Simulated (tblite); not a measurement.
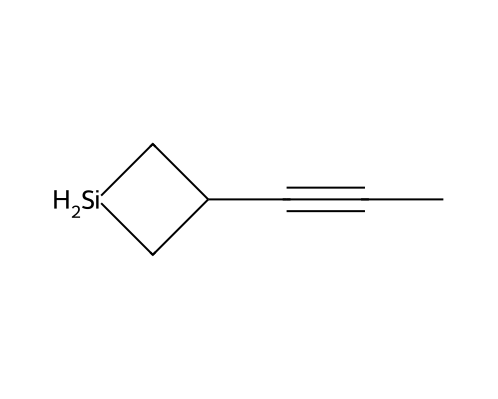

Simulated data, not a measurement (program: tblite).

2D structure.

Give its SMILES.

Answer. CC#CC1C[SiH2]C1

What is the molecular formula?

Answer. C6H10Si.

The GFN2-xTB harmonic vibrations run behind this (17 atoms in its input) needed 0.48 s (wall time) on one thread of Arm Neoverse V2, with a peak memory of 0.18 GiB. The host was shared with other jobs, which can slow a run.
